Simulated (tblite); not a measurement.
# C2H7Al2Cl2F: the cost of one run

Programs: tblite 0.8.0 and PySCF 2.14.0, with density-fitted response routines of our own. Each step states its level of theory. These are calculated values for one molecule in the gas phase, unless marked as measured. Atoms count from 0, in the outputs and in this text.

### 1 Starting geometry

14 atoms, charge 0, multiplicity 1; geometry from: force field or distance geometry start.

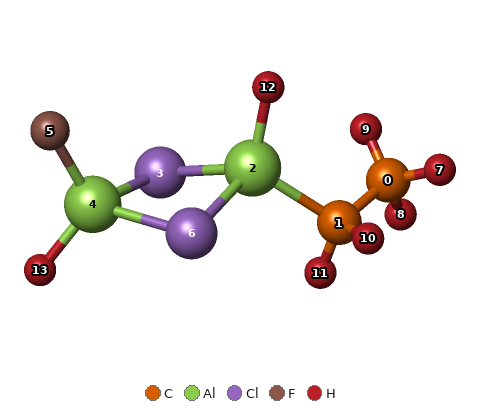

As it starts; carbon orange, aluminium green, chlorine purple, fluorine brown, hydrogen red, atoms numbered.

### 2 Geometry optimisation with GFN2-xTB

Job settings and geometry (Å):

```
{"job": {"kind": "relax", "xc": "GFN2-xTB", "basis": "xTB"}, "charge": 0, "multiplicity": 1}
C     -2.554300    -0.123700     0.636100
C     -1.403300    -0.061800    -0.318300
Al     0.298700     0.514400     0.544600
Cl     1.518500    -1.054800     1.439700
Al     3.253900    -0.318900     0.304300
F      4.262700     0.898100     1.175600
Cl     1.848600     0.751700    -1.020000
H     -3.301900     0.665900     0.360100
H     -3.044200    -1.122900     0.499500
H     -2.284100    -0.024500     1.699400
H     -1.622600     0.665100    -1.125900
H     -1.210100    -1.047000    -0.804700
H      0.141200     1.745900     1.547100
H      4.096400    -1.488100    -0.399600
```

The run is started by

```bash
OMP_NUM_THREADS=1 python probes_run.py task.json out
```

This one command runs all jobs of the session in turn.

Q: Estimate the wall time and peak memory of this first job on 1 thread of Arm Neoverse N1, shared host.

About 1.7 s, with a peak of 0.18 GiB.
